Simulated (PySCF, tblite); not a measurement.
# C4H7F2GeO radical: geometry, infrared bands and EPR parameters

Aim: predict the infrared bands and EPR parameters of C4H7F2GeO radical (`F[C](F)[Ge@H]1[CH2]CO[CH2]1`).

Programs: tblite 0.8.0 and PySCF 2.14.0, with density-fitted response routines of our own. Each step states its level of theory. These are calculated values for one molecule in the gas phase, unless marked as measured. Atoms are numbered from 0 throughout.

## Step 1: The starting structure

15 atoms, charge 0, multiplicity 2; geometry from: force field or distance geometry start.

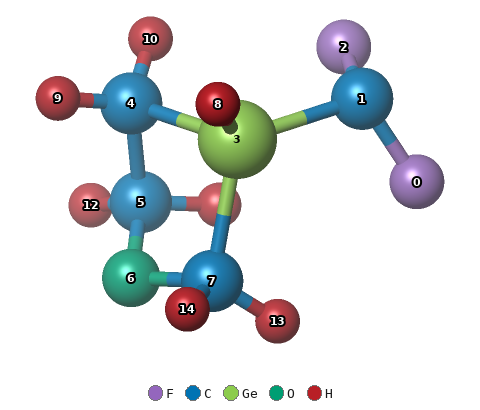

The starting geometry (fluorine purple, carbon blue, germanium green, oxygen teal, hydrogen red), atoms numbered.

## Step 2: Geometry optimisation with GFN2-xTB

Job settings and geometry (Å):

```
{"job": {"kind": "relax", "xc": "GFN2-xTB", "basis": "xTB"}, "charge": 0, "multiplicity": 2}
F      2.269300    -1.340400    -0.819500
C      2.199700    -0.487400     0.275200
F      2.511100     0.765800    -0.220700
Ge     0.412100    -0.449700     0.971300
C     -0.367000     1.296200     0.570700
C     -0.866900     0.837100    -0.811100
O     -1.632000    -0.280900    -0.621700
C     -0.851100    -1.345400    -0.214000
H      0.265100    -0.857100     2.437700
H     -1.216500     1.531700     1.238800
H      0.389700     2.082300     0.498900
H      0.038500     0.519000    -1.387100
H     -1.342700     1.647000    -1.367700
H     -0.355900    -1.900900    -1.025600
H     -1.457900    -2.009200     0.453000
```

Launch:

```sh
> OMP_NUM_THREADS=1 python probes_run.py task.json out
```

One launch serves the whole session: the jobs run in the order shown.

What it wrote:

```text
step      E/eV     max force
  0    -747.41039    2.347
  1    -747.63668    1.213
  2    -747.69933    0.699
  3    -747.75696    0.842
  4    -747.81686    0.687
  5    -747.84541    0.528
  6    -747.86141    0.260
  7    -747.87407    0.320
  8    -747.88475    0.402
  9    -747.89505    0.391
 10    -747.90515    0.277
 11    -747.91373    0.202
 12    -747.92127    0.302
 13    -747.92954    0.335
 14    -747.93658    0.236
 15    -747.94142    0.183
 16    -747.94540    0.185
 17    -747.94880    0.186
 18    -747.95188    0.145
 19    -747.95448    0.120
 20    -747.95664    0.144
 21    -747.95881    0.163
 22    -747.96136    0.164
 23    -747.96459    0.158
 24    -747.96875    0.170
 25    -747.97380    0.211
 26    -747.97984    0.227
 27    -747.98723    0.241
 28    -747.99562    0.276
 29    -748.00409    0.305
 30    -748.01194    0.218
 31    -748.01784    0.192
 32    -748.02239    0.185
 33    -748.02725    0.251
 34    -748.03183    0.246
 35    -748.03547    0.150
 36    -748.03795    0.120
 37    -748.03949    0.119
 38    -748.04096    0.166
 39    -748.04240    0.101
 40    -748.04411    0.064
 41    -748.04472    0.068
 42    -748.04598    0.096
 43    -748.04687    0.084
 44    -748.04793    0.078
 45    -748.04872    0.087
 46    -748.04943    0.090
 47    -748.05020    0.085
 48    -748.05118    0.085
 49    -748.05223    0.072
 50    -748.05303    0.054
 51    -748.05357    0.057
 52    -748.05404    0.070
 53    -748.05476    0.087
 54    -748.05583    0.088
 55    -748.05678    0.074
 56    -748.05763    0.070
 57    -748.05855    0.100
 58    -748.05979    0.133
 59    -748.06158    0.140
 60    -748.06387    0.152
 61    -748.06654    0.166
 62    -748.06692    0.324
 63    -748.07165    0.123
 64    -748.07480    0.115
 65    -748.08059    0.289
 66    -748.08327    0.127
 67    -748.08626    0.116
 68    -748.09097    0.278
 69    -748.09368    0.135
 70    -748.09582    0.104
 71    -748.09827    0.195
 72    -748.09945    0.142
 73    -748.10107    0.125
 74    -748.10375    0.193
 75    -748.10502    0.123
 76    -748.10650    0.114
 77    -748.10744    0.584
 78    -748.11318    0.120
 79    -748.11546    0.109
 80    -748.11659    0.540
 81    -748.12107    0.119
 82    -748.12317    0.116
 83    -748.12934    0.295
 84    -748.13205    0.117
 85    -748.13536    0.093
 86    -748.13828    0.119
 87    -748.13947    0.109
 88    -748.14038    0.074
 89    -748.14132    0.054
 90    -748.14172    0.049
 91    -748.14211    0.046
 92    -748.14250    0.054
 93    -748.14276    0.041
 94    -748.14297    0.031
 95    -748.14314    0.031
 96    -748.14327    0.025
 97    -748.14339    0.026
 98    -748.14353    0.029
 99    -748.14375    0.042
100    -748.14402    0.045
101    -748.14427    0.037
102    -748.14446    0.034
103    -748.14462    0.025
104    -748.14478    0.029
105    -748.14494    0.026
106    -748.14509    0.025
107    -748.14523    0.032
108    -748.14539    0.036
109    -748.14561    0.050
110    -748.14586    0.039
111    -748.14607    0.029
112    -748.14620    0.028
113    -748.14629    0.033
114    -748.14640    0.035
115    -748.14654    0.029
116    -748.14667    0.025
117    -748.14677    0.024
118    -748.14684    0.018
119    -748.14687    0.012
120    -748.14689    0.008
```

Relaxation path: (not every step is listed)

| step | energy from step 0 (eV) | largest force (eV/Å) |
| --- | --- | --- |
| 0 | 0.0000 | 2.3465 |
| 1 | -0.2263 | 1.2134 |
| 2 | -0.2889 | 0.6993 |
| 3 | -0.3466 | 0.8422 |
| 4 | -0.4065 | 0.6872 |
| 5 | -0.4350 | 0.5281 |
| 6 | -0.4510 | 0.2600 |
| 7 | -0.4637 | 0.3202 |
| 8 | -0.4744 | 0.4018 |
| 18 | -0.5415 | 0.1452 |
| 28 | -0.5852 | 0.2762 |
| 38 | -0.6306 | 0.1657 |
| 48 | -0.6408 | 0.0846 |
| 58 | -0.6494 | 0.1333 |
| 68 | -0.6806 | 0.2779 |
| 78 | -0.7028 | 0.1203 |
| 88 | -0.7300 | 0.0741 |
| 98 | -0.7331 | 0.0290 |
| 108 | -0.7350 | 0.0364 |
| 115 | -0.7361 | 0.0289 |
| 116 | -0.7363 | 0.0246 |
| 117 | -0.7364 | 0.0237 |
| 118 | -0.7364 | 0.0180 |
| 119 | -0.7365 | 0.0116 |
| 120 | -0.7365 | 0.0078 |

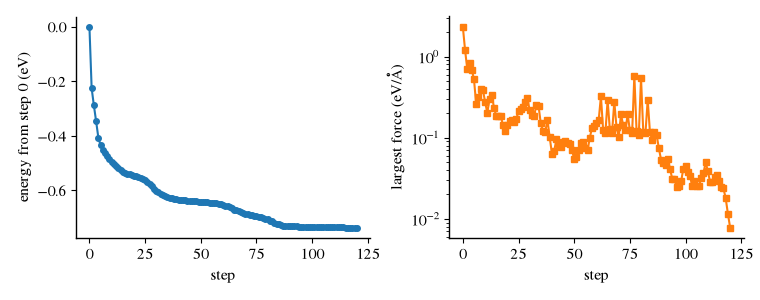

Energy and largest force along the relaxation.

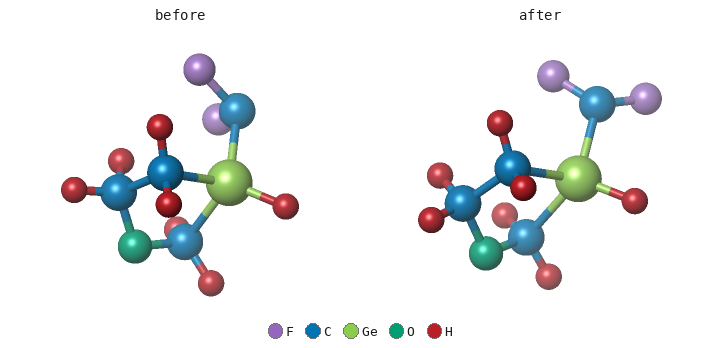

The geometry before (left) and after (right).

Distances of close pairs at the start and the end, largest changes first:

| bond | before (Å) | after (Å) | change (Å) |
| --- | --- | --- | --- |
| Ge3–C7 | 1.950 | 2.049 | +0.099 |
| F0–C1 | 1.390 | 1.337 | -0.052 |
| C5–O6 | 1.368 | 1.413 | +0.045 |
| C1–F2 | 1.383 | 1.342 | -0.041 |
| Ge3–C4 | 1.953 | 1.992 | +0.039 |
| C7–H14 | 1.120 | 1.087 | -0.032 |
| C1–Ge3 | 1.919 | 1.947 | +0.028 |
| Ge3–H8 | 1.529 | 1.508 | -0.021 |

The final coordinates are the input of the step that follows.

## Step 3: Vibrational analysis with GFN2-xTB

Job settings and geometry (Å):

```
{"job": {"kind": "ir", "xc": "GFN2-xTB", "basis": "xTB"}, "charge": 0, "multiplicity": 2}
F      3.153991    -1.495440     0.861247
C      2.377872    -0.482863     0.460971
F      2.724019    -0.163906    -0.796100
Ge     0.478155    -0.463358     0.886738
C     -0.315038     1.312478     0.456298
C     -1.245716     0.975947    -0.715716
O     -1.819219    -0.301307    -0.528126
C     -0.838158    -1.283646    -0.452347
H      0.364677    -0.868748     2.335062
H     -0.894635     1.700560     1.291969
H      0.416427     2.063931     0.168892
H     -0.680400     0.989966    -1.658592
H     -2.081738     1.672559    -0.791913
H     -0.340443    -1.439644    -1.418900
H     -1.304207    -2.208539    -0.121396
```

What it wrote:

```text
mode    cm-1     km/mol
  1      42.8      0.06
  2      47.2      3.43
  3      80.1      4.65
  4     141.4      0.24
  5     226.8      1.45
  6     253.3     14.97
  7     309.9      6.34
  8     329.7     11.94
  9     354.0     10.98
 10     468.8     15.71
 11     522.4     72.84
 12     555.3      8.38
 13     579.1     10.82
 14     598.4     31.81
 15     640.9     90.58
 16     750.7      6.12
 17     784.8     40.50
 18     922.7     43.03
 19     947.7     18.87
 20    1004.8     58.12
 21    1059.6    112.92
 22    1096.4    182.85
 23    1121.2     35.19
 24    1139.5     72.47
 25    1160.3    255.80
 26    1195.1     18.05
 27    1209.9     10.84
 28    1257.5     18.70
 29    1319.1     14.50
 30    1423.1      0.77
 31    1442.3      3.91
 32    1471.5      0.68
 33    1947.4    357.62
 34    2850.8     32.41
 35    2874.4     53.94
 36    2988.1     19.80
 37    2996.3     32.41
 38    3004.0      6.39
 39    3008.7     19.42
```

The strongest bands and the atoms that carry them (share of the mass-weighted mode):

| cm⁻¹ | km/mol | atoms |
| --- | --- | --- |
| 522 | 72.8 | H8 75 % |
| 641 | 90.6 | H8 50 %, C4 18 % |
| 1005 | 58.1 | C5 33 %, C4 21 %, H12 16 % |
| 1060 | 112.9 | O6 31 %, C7 27 %, C5 15 % |
| 1096 | 182.8 | C1 65 %, F2 20 %, F0 11 % |
| 1140 | 72.5 | H10 17 %, H12 16 %, H14 16 %, O6 12 % |
| 1160 | 255.8 | C1 51 %, F0 17 % |
| 1947 | 357.6 | H8 99 % |

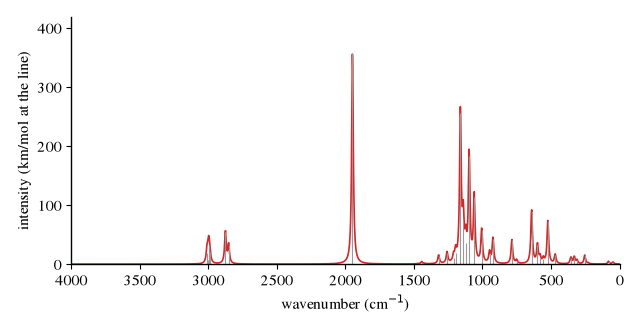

The infrared spectrum from these modes, unscaled. Lines are broadened to a width of 14 cm⁻¹ (Lorentzian).

## Step 4: g tensor and hyperfine couplings: B3LYP/def2-TZVP-core+pcH-1

Settings changed since step 3:

```diff
@@ -1,2 +1,2 @@
-{"job": {"kind": "ir", "xc": "GFN2-xTB", "basis": "xTB"}, "charge": 0, "multiplicity": 2}
+{"job": {"kind": "epr", "basis": "pcH-1"}, "charge": 0, "multiplicity": 2}
 F      3.153991    -1.495440     0.861247
```

Method: UKS B3LYP, def2-TZVP-core on Ge, pcH-1 on C F H O, non-relativistic, mean-field spin-orbit, GIAO.

What it wrote:

```text
UKS, coarse grid
  cycle   1  E = -2508.34876604  |g| = 1.45e+00
  cycle   2  E = -2507.66713884  |g| = 1.62e+00
  cycle   3  E = -2508.35937432  |g| = 6.80e-01
  cycle   4  E = -2508.54459983  |g| = 1.83e-01
  cycle   5  E = -2508.55117909  |g| = 6.72e-02
  cycle   6  E = -2508.55251062  |g| = 1.92e-02
  cycle   7  E = -2508.55265513  |g| = 5.86e-03
  cycle   8  E = -2508.55266814  |g| = 1.85e-03
  cycle   9  E = -2508.55266950  |g| = 1.01e-03
  cycle  10  E = -2508.55267152  |g| = 4.96e-04
UKS, final grid
  cycle   1  E = -2508.55262343  |g| = 4.45e-04
  cycle   2  E = -2508.55262333  |g| = 7.02e-04
  cycle   3  E = -2508.55262350  |g| = 4.85e-05
  cycle   4  E = -2508.55262350  |g| = 3.31e-05
  cycle   5  E = -2508.55262350  |g| = 7.54e-06
E = -2508.55262350 Eh   <S^2> = 0.7541 (exact 0.7500)
g shifts (ppm)      1          2          3
  rmc          -256       -256       -256
  gc             -3         34         27
  oz_so       -1077       2147       2757
  total       -1336       1926       2529
hyperfine (MHz)  atom isotope    a_iso     a_fc   dipolar eigenvalues
    0   19F     172.06     171.29   -234.61   -213.79    448.41
    1   13C     272.45     272.42    -76.91    -76.43    153.34
    2   19F     164.71     163.86   -227.04   -206.40    433.44
    3  73Ge      -8.85      -8.88     -5.36      1.29      4.07
    4   13C      -1.86      -1.84     -0.94     -0.72      1.65
    5   13C      -0.39      -0.39     -0.57      0.14      0.43
    6   17O      -1.14      -1.13     -7.89      3.73      4.16
    7   13C      38.87      38.86     -7.05     -6.58     13.63
    8    1H      -7.05      -7.05     -3.25     -2.41      5.66
    9    1H      -1.49      -1.49     -1.40     -0.85      2.25
   10    1H      -0.74      -0.75     -2.24     -1.64      3.88
   11    1H       0.25       0.25     -1.38     -0.52      1.90
   12    1H       0.54       0.54     -0.86     -0.41      1.28
   13    1H      -3.39      -3.39     -3.93      0.58      3.35
   14    1H       0.66       0.66     -3.25     -0.93      4.18
```

Wall time 2.9 min (1 thread of AMD EPYC 7B13, shared host); peak memory 1.4 GiB.

Principal g values 2.00098, 2.00424, 2.00485; g(iso) = 2.00336, against 2.00232 for a free electron.

Mean a(iso) over the nuclei that a row names, and the largest dipolar term of the row (other rows stand at the frozen geometry):

| nuclei | isotope | a(iso) (MHz) | a(iso) (G, at g = 2.0023) | largest dipolar term (MHz) |
| --- | --- | --- | --- | --- |
| C1 | 13C | 272.5 | 97.2 | 153.3 |
| F0, F2 | 19F | 168.4 | 60.1 | 448.4 |
| C7 | 13C | 38.9 | 13.9 | 13.6 |
| Ge3 | 73Ge | -8.9 | -3.2 | -5.4 |
| H8 | 1H | -7.1 | -2.5 | 5.7 |
| H13 | 1H | -3.4 | -1.2 | -3.9 |
| C4 | 13C | -1.9 | -0.7 | 1.7 |
| H9 | 1H | -1.5 | -0.5 | 2.2 |
| O6 | 17O | -1.1 | -0.4 | -7.9 |
| H10 | 1H | -0.7 | -0.3 | 3.9 |
| H14 | 1H | 0.7 | 0.2 | 4.2 |
| H12 | 1H | 0.5 | 0.2 | 1.3 |
| C5 | 13C | -0.4 | -0.1 | -0.6 |
| H11 | 1H | 0.3 | 0.1 | 1.9 |

Mulliken spin populations:

F0 0.06; C1 0.79; F2 0.06; Ge3 0.00; C4 0.00; C5 0.00; O6 0.02; C7 0.07; H8 0.00; H9 0.00; H10 0.00; H11 0.00; H12 0.00; H13 0.00; H14 0.00

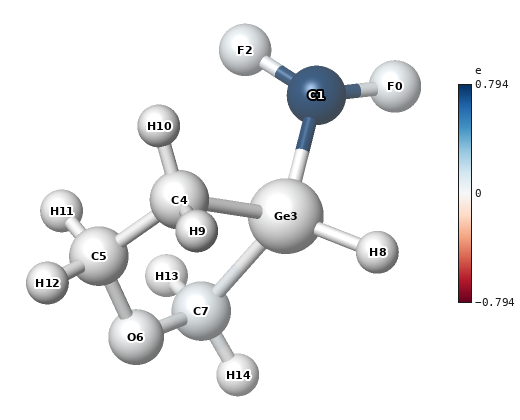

Mulliken spin populations, as colours on the atoms.

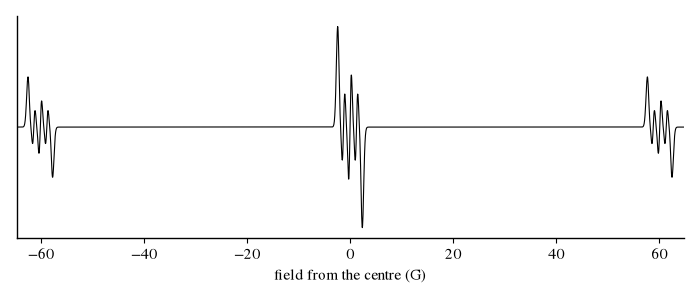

First-order isotropic spectrum (first derivative, main isotopes with spin only, couplings over 0.8 MHz, Gaussian width 0.3 G; couplings of the frozen geometry, rotation of groups not averaged beyond the rows shown).

Orbitals, density, ELF and potential are computed afterwards from the orbital file.

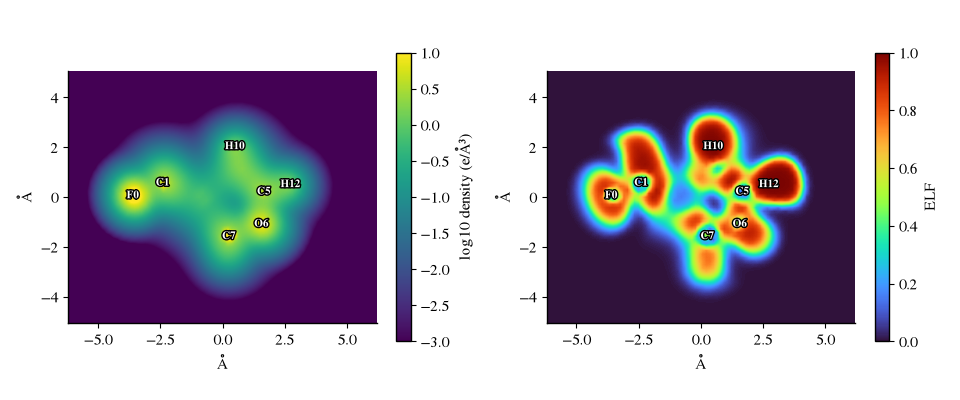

Density (left) and ELF (right) in a plane through or near 7 of the atoms.

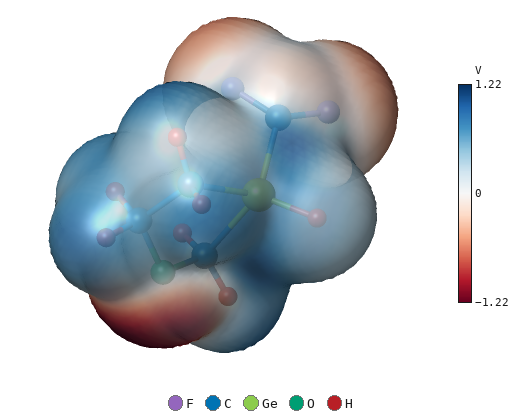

Electrostatic potential on the surface of density 0.002 e/bohr³; red is low, blue high. It runs from -1.22 V near O6 to 1.06 V near Ge3.

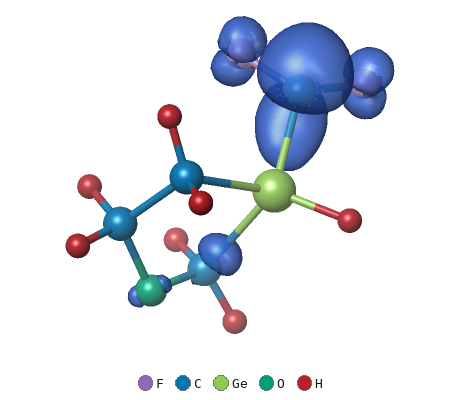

Spin density at ±0.05 e/Å³ (alpha excess blue, beta excess red).

## Step 5: Results

| quantity | value |
| --- | --- |
| strongest single infrared mode (GFN2-xTB) | 1947 cm⁻¹, 358 km/mol |
| zero-point energy (GFN2-xTB) | 63.1 kcal/mol |
| g(iso) (B3LYP) | 2.00336 |
| ⟨S²⟩ | 0.754 (exact 0.75) |
| largest a(iso) (averaged by class) | 13C on C1, 272.5 MHz |
| potential on the surface of density 0.002 e/bohr³, 1st and 99th percentile | -1.22 V and 1.06 V |

What this shows: The optimisation took 120 steps and gained 0.736 eV; among the close pairs (by a distance rule), Ge3–C7 changed most, from 1.950 to 2.049 Å. All 39 modes are real, so the xTB geometry is a minimum. The strongest single mode, at 1947 cm⁻¹, moves mainly H8. GFN2-xTB is a fitted tight-binding method: band positions and strengths are rough. Its intensities can rank the bands wrongly. C1 carries the largest spin population, 0.79 e. The isotropic g lies 1.0 ppt above the free-electron value. The hyperfine terms hold no scalar relativity, which the heavier nuclei need. These values are for one conformer; the search (at its own cheap level) found 2 more, at 1.25, 1.62 kcal/mol, and measured spectra average over such forms.
